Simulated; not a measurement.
**Stack of 2H-ZrCl2 under alpha-Al2S3 ferroelectric layer, unshifted in a perpendicular field**

Aim: how the stack of 2H-ZrCl2 under alpha-Al2S3 ferroelectric layer, unshifted screens a field along its normal, and what the field does to its bands. A positive field points along +c.

Method: plane-wave DFT, PBE-D3(BJ), built-in PAW, in the first sound run; inputs show where later runs differ.

### Step 1. Set-up

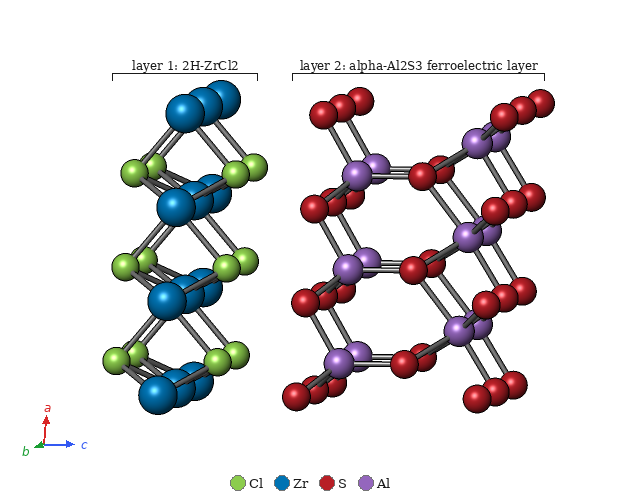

The cell as given, from the side, with the c axis across the page (chlorine green, zirconium blue, sulfur red, aluminium purple). 3×2×1 cells are drawn. Bonds to atoms that aren't drawn are left out. Some periodic images of atoms are drawn too.

The cell holds 8 atoms: 2 Cl, 1 Zr, 3 S and 2 Al. Cell: a = 3.575 Å, b = 3.575 Å, c = 56.624 Å, α = 90.0°, β = 90.0°, γ = 120.0°. Regions: layer 1: 2H-ZrCl2, 3 atoms (2 Cl and 1 Zr); layer 2: alpha-Al2S3 ferroelectric layer, 5 atoms (3 S and 2 Al). Vacuum lies along c.

As a file:

```cif
data_structure
_symmetry_space_group_name_H-M 'P 1'
_symmetry_Int_Tables_number 1
_cell_length_a 3.5753
_cell_length_b 3.5753
_cell_length_c 56.6244
_cell_angle_alpha 90.000
_cell_angle_beta 90.000
_cell_angle_gamma 120.000
_cell_volume 626.86
loop_
_atom_site_label
_atom_site_type_symbol
_atom_site_fract_x
_atom_site_fract_y
_atom_site_fract_z
_atom_site_occupancy
Cl1 Cl 0.33333 0.66667 0.38676 1
Zr2 Zr 0.00000 0.00000 0.41774 1
Cl3 Cl 0.33333 0.66667 0.44872 1
S4 S 0.00000 0.00000 0.50258 1
Al5 Al 0.33333 0.66667 0.52324 1
S6 S 0.33333 0.66667 0.56315 1
Al7 Al 0.66667 0.33333 0.59117 1
S8 S 0.00000 0.00000 0.61324 1
```

### Step 2. Relaxing the slab

The starting cell is a guess, so the in-plane lattice and the atoms are relaxed first, with the slab cut off from its images along the normal.

input.yaml reads:

```yaml
crystal:
  lattice:
    - [3.57535, 0.0, 0.0]
    - [-1.787675, 3.0963439274, 0.0]
    - [0.0, 0.0, 56.6244369359]
  atoms:
    - { symbol: Cl, position: [0.3333333333, 0.6666666667, 0.3867588127] }
    - { symbol: Zr, position: [0.0, 0.0, 0.4177388423] }
    - { symbol: Cl, position: [0.3333333333, 0.6666666667, 0.4487188718] }
    - { symbol: S, position: [0.0, 0.0, 0.5025825421] }
    - { symbol: Al, position: [0.3333333333, 0.6666666667, 0.5232409737] }
    - { symbol: S, position: [0.3333333333, 0.6666666667, 0.5631530704] }
    - { symbol: Al, position: [0.6666666667, 0.3333333333, 0.5911659126] }
    - { symbol: S, position: [0.0, 0.0, 0.6132411873] }
  periodic: [true, true, false]
kpoints:
  mp_grid: { grid: [12, 12, 1] }
hamiltonian:
  xc: pbe
  dispersion: d3bj
scf:
  occupations: { method: fermi_dirac, width: 0.05 }
  convergence: { dr2_threshold: 1.0e-09 }
relax:
  f_tol: 0.004
  max_steps: 90
  cell: {}
output:
  write_potential: true
  write_density: true
  volumetric_format: npy
```

Started as:

```sh
> dft run input.yaml --threads 4 --pin off --max-ram 6144MiB --backend cpu --events-out ev --progress --plain --runs-dir out
```

Numbers of over 12 decimals in the logs are rounded to 6 here.

Log:

```text
Warning: relax.cell: scf.convergence.dr2_threshold = 1e-9 eV is looser than the 1.53564150553e-10 eV advised for a relaxation that steers and ends on the stress (1e-10 eV for each atom of the cell: 8, times the square of relax.cell.stress_2d_tol = 0.05 N/m over 22.8 Å (the atoms' height at the walk's start and 5 Å past either face), 2.191e-2 GPa, over a crystal's default 0.05). What an SCF threshold leaves in a stress goes as its square root, and in the free energy as the threshold itself, and one threshold admits the most on a small cell: [figures from the program's tests cut] Set scf.convergence.dr2_threshold to 1.53564150553e-10 eV or tighter. [rest of the remark cut]
Engine: dft, aarch64-unknown-linux-gnu
Pseudopotentials: kind: paw
Pseudopotential: Cl, paw, valence charge 7, recommended cutoff 420 eV (normal), Cl.paw
Pseudopotential: Zr, paw, valence charge 12, recommended cutoff 420 eV (normal), Zr.paw
Pseudopotential: S, paw, valence charge 6, recommended cutoff 420 eV (normal), S.paw
Pseudopotential: Al, paw, valence charge 3, recommended cutoff 420 eV (normal), Al.paw
Functional definition: PBE
  parameter kappa = 0.804
  parameter beta = 0.066725
  exchange = pbe_x(kappa = kappa, mu = beta*pi^2/3)
  correlation = pbe_c(beta = beta)
Crystal: 8 atoms, lattice volume = 626.862 Å³
Basis set: ecut = 420 eV, 12051 PW (Γ), exchange–correlation on 48×48×768 points (8 copies of the dense FFT grid, shifted against one another)
Bands: 33, of which v1, the nominal top of the filled ones, is band 25 counted from 1 (24 counted from 0)
Symmetry: 6 space group operations
Space group: P3m1 (ITA 156), of the structure as read, at distance tolerance 8.6e-5 Å
k-points: 19 of 144 (time reversal used)
Non-local potential: Cl, projectors of the file, l = 0: 2, l = 1: 2, l = 2: 2
Non-local potential: Zr, projectors of the file, l = 0: 3, l = 1: 2, l = 2: 2, l = 3: 2
Non-local potential: S, projectors of the file, l = 0: 2, l = 1: 2, l = 2: 2
Non-local potential: Al, projectors of the file, l = 0: 2, l = 1: 2, l = 2: 1
PAW form: soft (Blöchl's): semilocal exchange-correlation on the pseudo side does not see the compensation charge
PAW one-centre angular grid: Cl, 110 points (default); XC on 64 Gauss nodes
PAW one-centre angular grid: Zr, 590 points (default); XC on 64 Gauss nodes
PAW one-centre angular grid: S, 110 points (default); XC on 64 Gauss nodes
PAW one-centre angular grid: Al, 110 points (default); XC on 64 Gauss nodes
Initial density: superposition of atomic densities (neutral atoms: chi_scale 0, normalization atom), corrected by the library's trained network
Initial wavefunctions: pseudopotential atomic-orbital guess
Functional: x = pbe(κ = 0.804, μ = 0.219515), c = pbe(β = 0.066725)
SCF iter   1: F=—  HF=-10135.811154 eV  |F-HF|=—  |Δ(HF+E_count)|=         —  Δρ=1.82e-3  dr2=1.87e-1  ethr=1.77e-3  ⟨swp⟩=17.7  Hψ=5409  notcnv=0
preconditioner: auto → Resta (q_TF=auto, 1.790 Å⁻¹)  ε∞=2.1  [insulator: Δε(μ)=0.772 eV  Ē_g=9.099 eV  σ=0.050 eV  W_gap=1.00  n_scr=32 (ndim 8)  ℏωp=9.6 eV  f_vac=0.707  D(μ)=0.00/eV (n_scr^D=0)  ε∞_Penn≈2.1  vacuum switching on, ρ_ref=6.0e-3 e/Å³]
SCF iter   2: F=—  HF=-10135.816390 eV  |F-HF|=—  |Δ(HF+E_count)|=   5.24e-3  Δρ=1.92e-3  dr2=2.63e-1  ethr=3.73e-4  ⟨swp⟩=4.4  Hψ=1322  notcnv=0  defer=25
SCF iter   3: F=—  HF=-10135.790495 eV  |F-HF|=—  |Δ(HF+E_count)|=   2.59e-2  Δρ=6.44e-4  dr2=2.88e-3  ethr=3.73e-4  ⟨swp⟩=3.2  Hψ=968  notcnv=0  defer=22
SCF iter   4: F=—  HF=-10135.791304 eV  |F-HF|=—  |Δ(HF+E_count)|=   8.09e-4  Δρ=2.93e-4  dr2=5.21e-4  ethr=5.76e-6  ⟨swp⟩=3.7  Hψ=1555  notcnv=0  defer=22
SCF iter   5: F=—  HF=-10135.791753 eV  |F-HF|=—  |Δ(HF+E_count)|=   4.49e-4  Δρ=9.10e-5  dr2=7.71e-5  ethr=1.04e-6  ⟨swp⟩=3.0  Hψ=1140  notcnv=0  defer=22
SCF iter   6: F=—  HF=-10135.791708 eV  |F-HF|=—  |Δ(HF+E_count)|=   4.46e-5  Δρ=2.89e-5  dr2=1.93e-5  ethr=1.54e-7  ⟨swp⟩=3.2  Hψ=1291  notcnv=0  defer=22
SCF iter   7: F=—  HF=-10135.791704 eV  |F-HF|=—  |Δ(HF+E_count)|=   4.45e-6  Δρ=1.03e-5  dr2=1.76e-6  ethr=3.87e-8  ⟨swp⟩=3.2  Hψ=1123  notcnv=0  defer=22
SCF iter   8: F=—  HF=-10135.791884 eV  |F-HF|=—  |Δ(HF+E_count)|=   1.80e-4  Δρ=4.22e-6  dr2=9.98e-8  ethr=3.52e-9  ⟨swp⟩=2.9  Hψ=1062  notcnv=0  defer=22
SCF iter   9: F=—  HF=-10135.791884 eV  |F-HF|=—  |Δ(HF+E_count)|=   3.28e-7  Δρ=8.50e-7  dr2=7.38e-9  ethr=2.00e-10  ⟨swp⟩=3.2  Hψ=1326  notcnv=0  defer=22
SCF iter  10: F=—  HF=-10135.791884 eV  |F-HF|=—  |Δ(HF+E_count)|=   4.31e-9  Δρ=3.41e-7  dr2=1.06e-9  ethr=2.00e-12  ⟨swp⟩=12.7  Hψ=5307  notcnv=0
SCF iter  11: F=-10135.791884 eV  HF=-10135.791884 eV  |F-HF|=3.95e-10  |Δ(HF+E_count)|=   1.58e-9  Δρ=1.05e-7  dr2=1.55e-10  ethr=2.00e-12  ⟨swp⟩=10.2  Hψ=4045  notcnv=0
SCF 1 converged in 11 iterations: F = -10135.791884 eV  dr2 = 1.55e-10
  greatest PAW one-centre occupation: 0.995 electrons in one spin orbital (limit 2), on the Zr atom at site 1 (counted from 0), in its partial waves of l = 0
relax step   1: F+E_penalty+E_count = -10135.79188417 eV  Δ(F+E_penalty+E_count) = +0.000e0 eV  max|allowed force component| = 1.469e0 eV/Å  Δτ_max = 0.0000 Å  P = -10.097 N/m  Ω = 626.862 Å³  fix = [c, alpha, beta]  reactions: c +0.000 N/m  (11 SCF iters, accepted)
Crystal: 8 atoms, lattice volume = 612.884 Å³
Basis set: ecut = 420 eV, 11883 PW (Γ), exchange–correlation on 48×48×768 points (8 copies of the dense FFT grid, shifted against one another)
Initial density: handed on by an earlier stage of this run
Initial wavefunctions: those handed on with the density
iter 1 solved again at ethr=7.93e-4 eV; its pass at ethr=3.10e-3 eV (dr2=3.96e-1 eV) is discarded
SCF iter   1: F=—  HF=-10136.268005 eV  |F-HF|=—  |Δ(HF+E_count)|=         —  Δρ=5.90e-3  dr2=4.36e-1  ethr=7.93e-4  ⟨swp⟩=2.0  Hψ=5118  notcnv=0
eigensolver tolerance schedule calibrated: the retry pair's looser diagonalisation under-reported the residual by θ = 0.09 (0.15/decade); ethr = c·dr2/N_el runs at the constant in force after the calibration composes with the one it found (an armed cap, an earlier calibration), c = 4.2e-2
preconditioner: auto → Resta (q_TF=auto, 1.797 Å⁻¹)  ε∞=2.0  [insulator: Δε(μ)=1.099 eV  Ē_g=9.518 eV  σ=0.050 eV  W_gap=1.00  n_scr=32 (ndim 8)  ℏωp=9.7 eV  f_vac=0.715  D(μ)=0.00/eV (n_scr^D=0)  ε∞_Penn≈2.0  vacuum switching on, ρ_ref=6.6e-3 e/Å³]
SCF iter   2: F=—  HF=-10136.180567 eV  |F-HF|=—  |Δ(HF+E_count)|=   8.74e-2  Δρ=2.52e-3  dr2=5.20e-2  ethr=3.64e-4  ⟨swp⟩=4.2  Hψ=1327  notcnv=0  defer=1
[...]
SCF iter   5: F=—  HF=-10136.284890 eV  |F-HF|=—  |Δ(HF+E_count)|=   2.56e-5  Δρ=1.44e-4  dr2=1.08e-4  ethr=3.73e-6  ⟨swp⟩=2.8  Hψ=1193  notcnv=0  defer=20
SCF iter   6: F=—  HF=-10136.284901 eV  |F-HF|=—  |Δ(HF+E_count)|=   1.14e-5  Δρ=6.46e-5  dr2=2.42e-5  ethr=2.16e-7  ⟨swp⟩=3.1  Hψ=1284  notcnv=0  defer=20
SCF iter   7: F=—  HF=-10136.284761 eV  |F-HF|=—  |Δ(HF+E_count)|=   1.41e-4  Δρ=1.58e-5  dr2=1.61e-6  ethr=4.84e-8  ⟨swp⟩=3.3  Hψ=1252  notcnv=0  defer=20
SCF iter   8: F=—  HF=-10136.284940 eV  |F-HF|=—  |Δ(HF+E_count)|=   1.80e-4  Δρ=5.89e-6  dr2=2.66e-7  ethr=3.22e-9  ⟨swp⟩=3.0  Hψ=1248  notcnv=0  defer=20
SCF iter   9: F=—  HF=-10136.284940 eV  |F-HF|=—  |Δ(HF+E_count)|=   6.95e-8  Δρ=1.87e-6  dr2=4.56e-8  ethr=5.32e-10  ⟨swp⟩=2.9  Hψ=1250  notcnv=0  defer=20
SCF iter  10: F=—  HF=-10136.284940 eV  |F-HF|=—  |Δ(HF+E_count)|=   8.73e-9  Δρ=5.44e-7  dr2=1.87e-9  ethr=9.12e-11  ⟨swp⟩=2.8  Hψ=1127  notcnv=0  defer=20
SCF iter  11: F=-10136.284940 eV  HF=-10136.284940 eV  |F-HF|=2.75e-10  |Δ(HF+E_count)|=   2.90e-9  Δρ=2.10e-7  dr2=3.68e-10  ethr=2.00e-12  ⟨swp⟩=11.7  Hψ=5120  notcnv=0
SCF 3 converged in 11 iterations: F = -10136.284940 eV  dr2 = 3.68e-10
relax step   3: F+E_penalty+E_count = -10136.28494047 eV  Δ(F+E_penalty+E_count) = -1.154e-1 eV  max|allowed force component| = 7.616e-2 eV/Å  Δτ_max = 0.1932 Å  P = -0.205 N/m  Ω = 596.503 Å³  energy of the carried Pulay correction = +7.820e-4 eV  fix = [c, alpha, beta]  reactions: c -0.000 N/m  (11 SCF iters, accepted)
[...]
relax step   4: F+E_penalty+E_count = -10136.28607969 eV  Δ(F+E_penalty+E_count) = -1.139e-3 eV  max|allowed force component| = 1.955e-2 eV/Å  Δτ_max = 0.0831 Å  P = +0.157 N/m  Ω = 595.637 Å³  energy of the carried Pulay correction = +8.049e-4 eV  fix = [c, alpha, beta]  reactions: c +0.000 N/m  (11 SCF iters, accepted)
[...]
relax step   5: F+E_penalty+E_count = -10136.28650130 eV  Δ(F+E_penalty+E_count) = -4.216e-4 eV  max|allowed force component| = 7.256e-3 eV/Å  Δτ_max = 0.0309 Å  P = +0.021 N/m  Ω = 596.191 Å³  energy of the carried Pulay correction = +7.903e-4 eV  fix = [c, alpha, beta]  reactions: c +0.000 N/m  (10 SCF iters, accepted)
[...]
relax step   6: F+E_penalty+E_count = -10136.28651062 eV  Δ(F+E_penalty+E_count) = -9.324e-6 eV  max|allowed force component| = 2.278e-3 eV/Å  Δτ_max = 0.0040 Å  P = -0.002 N/m  Ω = 596.292 Å³  energy of the carried Pulay correction = +7.876e-4 eV  fix = [c, alpha, beta]  reactions: c -0.000 N/m  (8 SCF iters, accepted)
Initial wavefunctions: pseudopotential atomic-orbital guess (no wavefunctions were taken with the density)
iter 1 solved again at ethr=1.81e-7 eV; its pass at ethr=3.10e-3 eV (dr2=9.06e-5 eV) is discarded
SCF iter   1: F=—  HF=-10136.285822 eV  |F-HF|=—  |Δ(HF+E_count)|=         —  Δρ=1.44e-5  dr2=1.71e-7  ethr=1.81e-7  ⟨swp⟩=6.2  Hψ=8451  notcnv=0
preconditioner: auto → Resta (q_TF=auto, 1.805 Å⁻¹)  ε∞=2.0  [insulator: Δε(μ)=1.151 eV  Ē_g=9.624 eV  σ=0.050 eV  W_gap=1.00  n_scr=32 (ndim 8)  ℏωp=9.9 eV  f_vac=0.716  D(μ)=0.00/eV (n_scr^D=0)  ε∞_Penn≈2.0  vacuum switching on, ρ_ref=6.7e-3 e/Å³]
SCF iter   2: F=—  HF=-10136.285865 eV  |F-HF|=—  |Δ(HF+E_count)|=   4.30e-5  Δρ=7.40e-6  dr2=1.16e-7  ethr=3.42e-10  ⟨swp⟩=4.5  Hψ=1888  notcnv=0
SCF iter   3: F=—  HF=-10136.285865 eV  |F-HF|=—  |Δ(HF+E_count)|=   2.05e-7  Δρ=3.64e-6  dr2=1.37e-7  ethr=2.31e-10  ⟨swp⟩=2.4  Hψ=879  notcnv=0
SCF iter   4: F=—  HF=-10136.285865 eV  |F-HF|=—  |Δ(HF+E_count)|=   3.93e-8  Δρ=1.12e-6  dr2=2.80e-9  ethr=2.31e-10  ⟨swp⟩=3.1  Hψ=845  notcnv=0
SCF iter   5: F=-10136.285865 eV  HF=-10136.285865 eV  |F-HF|=2.93e-10  |Δ(HF+E_count)|=   6.96e-9  Δρ=3.00e-7  dr2=2.32e-10  ethr=2.00e-12  ⟨swp⟩=18.6  Hψ=6193  notcnv=0
SCF 7 converged in 5 iterations: F = -10136.285865 eV  dr2 = 2.32e-10
relax step   7: F+E_penalty+E_count = -10136.28586484 eV  Δ(F+E_penalty+E_count) = +6.458e-4 eV  max|allowed force component| = 2.267e-3 eV/Å  Δτ_max = 0.0000 Å  P = -0.010 N/m  Ω = 596.292 Å³  fix = [c, alpha, beta]  reactions: c -0.000 N/m  stress off target by 9.98e-3 N/m on what of the cell is left free  SCF on the basis re-selected at this cell (its energy is not comparable with the rows above)  (5 SCF iters)
basis re-selected at this cell: Δ(F+E_penalty+E_count) = +6.458e-4 eV, ΔP = -0.008 N/m vs the last step (what re-selecting the basis moved, of the pressure what is left beyond the Pulay correction that the steps carried, after the strain that the cell walked since its last selection, with what the two solves' SCF thresholds leave and, on support functions, any second-order correction that the steps lacked; it is no m [...]
SCF converged after 5 iterations
Free energy (F): -10136.285865 eV
Harris-Foulkes:  -10136.285865 eV  (|F-HF|=2.93e-10)
Internal energy: -10136.285864 eV  (E = F + TS)
E sigma→0 (E₀):  -10136.285864 eV
Entropy (-TS):   -0.000001 eV (-0.000 meV/atom)
Fermi energy:    -4.706731 eV
--- Per-component energies (eV) ---
  E_band       = -814.567571
  E_kinetic    = 1029.997480
  E_local      = -199758.951725  (includes V_loc(G=0)·N_el)
  E_nonlocal   = 241.801579
  E_hartree    = 99264.359900
  E_xc         = -750.261114
  E_vxc        = -760.045371  (∫ρ·V_xc dr)
  E_paw        = -7008.250002  (= ΣΔE_a)
  E_vpaw       = -96.091076  (= ΣTr[D̂ρ^β])
  E_aug_tail   = 0.000206  (compensation charges beyond the density's cutoff)
  E_ewald      = 96847.201304
  E_disp       = -2.183492  (pairwise vdW)
  E_smearing   = -0.000001  (= −TS)
  E_closure    = -0.000000  (closes the sum)
  Σ components = -10136.285865   (vs F -10136.285865, Δ=0.00e0)
--- Forces (eV/Å), atoms counted from 1 ---
  atom   1  Cl     0.00000000    -0.00000000    -0.00021613
  atom   2  Zr     0.00000000    -0.00000000     0.00037381
  atom   3  Cl     0.00000000    -0.00000000     0.00005214
  atom   4  S      0.00000000    -0.00000000     0.00226651
  atom   5  Al    -0.00000000     0.00000000    -0.00193646
  atom   6  S      0.00000000    -0.00000000    -0.00085586
  atom   7  Al     0.00000000    -0.00000000     0.00056247
  atom   8  S     -0.00000000     0.00000000    -0.00025171
  max |Σ_I F_I| component: 5.23e-6 eV/Å
--- 2D stress c σ (N/m, compression-positive) ---
       -0.009978       0.000000      -0.000000
        0.000000      -0.009978      -0.000000
       -0.000000      -0.000000      -0.000000
  P = ½ c Tr σ = -0.0100 N/m
--- Band table (eV; the first three rows and the last of 19) ---
  k-point 0: bands = [... 21 lower, -6.5096, -5.9073, -5.9073, -5.4232, -4.0011, -4.0011, -3.3491, -3.3491, ... 4 higher]
  k-point 1: bands = [... 21 lower, -6.6695, -6.2724, -5.9101, -5.4748, -4.0347, -3.9353, -3.3971, -3.2460, ... 4 higher]
  k-point 2: bands = [... 21 lower, -7.0130, -6.8155, -5.9881, -5.6600, -3.9805, -3.7238, -3.3973, -2.9851, ... 4 higher]
  k-point 18: bands = [... 21 lower, -8.8779, -8.0663, -6.4174, -5.2447, -3.6811, -3.4082, -2.6808, -2.4380, ... 4 higher]
  the weakly bound empty levels are not read free of the cell's end (no_gap_told)
--- Relaxed structure (6 steps of the walk, 6 accepted, 1 SCFs on fresh bases) ---
  F+E_penalty+E_count = -10136.28586484 eV   max|allowed force component| = 2.267e-3 eV/Å   (the final SCF, on the basis selected at the relaxed cell)
  cell:  # Å, volume = 596.2917 Å³
    - [3.487082, 0.0, 0]
    - [-1.743541, 3.019901, 0]
    - [0, 0, 56.6244369359]
  atoms:
    - { symbol: Cl, position: [0.333333, 0.666667, 0.390604] }
    - { symbol: Zr, position: [-9.251858538004445e-18, -2.0816681711721688e-17, 0.420159] }
    - { symbol: Cl, position: [0.333333, 0.666667, 0.449592] }
    - { symbol: S, position: [-9.251858538004444e-18, -2.0816681711721688e-17, 0.504399] }
    - { symbol: Al, position: [0.333333, 0.666667, 0.523302] }
    - { symbol: S, position: [0.333333, 0.666667, 0.561583] }
    - { symbol: Al, position: [0.666667, 0.333333, 0.588388] }
    - { symbol: S, position: [-9.251858538004442e-18, -2.0816681711721688e-17, 0.608574] }
```

Elapsed: 89 s, on 4 threads of Arm Neoverse V1, shared host; peak memory 1 GiB.

Relaxation path:

```csv
step,energy less that of the first step (eV),largest force component (eV/Å),volume (Å³)
1,0.0000,1.4685,626.86
2,-0.3777,0.8679,612.88
3,-0.4931,0.0762,596.50
4,-0.4942,0.0196,595.64
5,-0.4946,0.0073,596.19
6,-0.4946,0.0023,596.29
7*,-0.4940,0.0023,596.29
```

Relaxation steps marked * repeat the geometry before them on a plane-wave basis chosen anew for their cell, so energy and pressure can jump there.

Forces are held to the 6 operations that the run works with; a distortion that breaks them can't arise in this run.

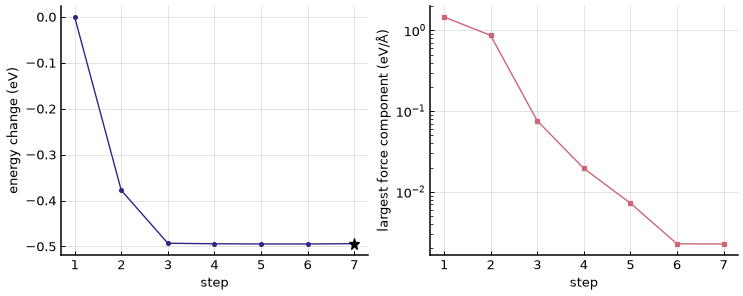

Energy and largest force along the relaxation. Stars mark steps on a basis chosen anew.

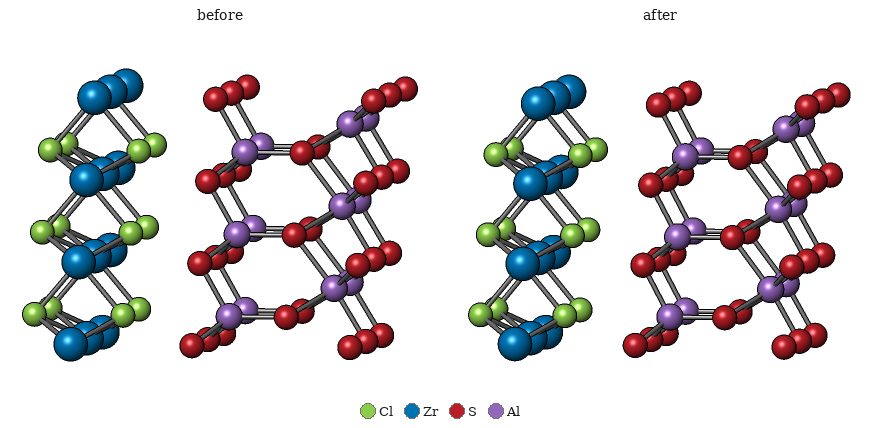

Before and after, at one scale. Bonds to atoms that aren't drawn are left out.

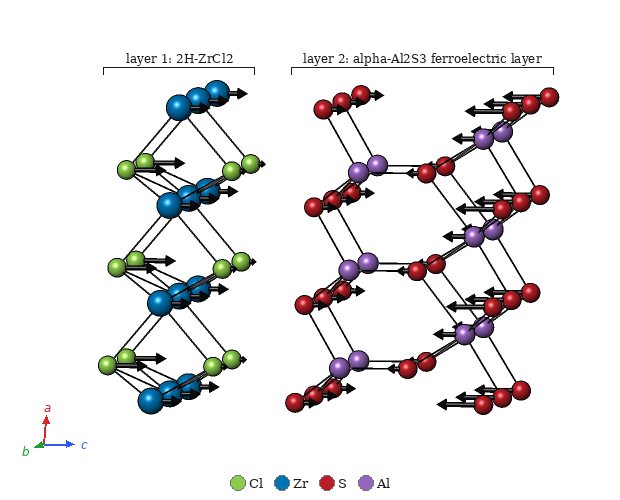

Displacements in the relaxation, exaggerated, measured against the changing cell; the longest in the cell stands for 0.26 Å. Bonds to atoms that aren't drawn are left out. 3×2×1 cells are drawn. Some periodic images of atoms are drawn too.

| cell as run | before | after | change |
| --- | --- | --- | --- |
| a (Å) | 3.575 | 3.487 | -2.5 % |
| b (Å) | 3.575 | 3.487 | -2.5 % |

The atoms that moved most (Å, along periodic axes as changes of fractional coordinates times the final cell, across vacuum about the mean position):

```
atom     dx     dy      dz  length
  S8  0.000  0.000  -0.264   0.264
 Cl1  0.000  0.000   0.218   0.218
 Al7  0.000  0.000  -0.157   0.157
 Zr2  0.000  0.000   0.137   0.137
  S4  0.000  0.000   0.103   0.103
  S6  0.000  0.000  -0.089   0.089
 Cl3  0.000  0.000   0.049   0.049
```

The lattice constant a goes from 3.575 to 3.487 Å.

(Part 1 of 4 ends here.)

[Logs are printed without paths, hosts, clocks, repeated set-up lines and the standing remarks that a program may print on its own settings, such as how far it seeks lower states.]

[Hosts, paths, dates, database ids (printed as entryN), source tags and the programs' standing remarks are cut or masked in the printed files.]

[Maps of the electrostatic potential energy from the program leave out the sawtooth potential of an applied field or a dipole correction, so their vacuum need not be flat; planar profiles and work functions include it.]
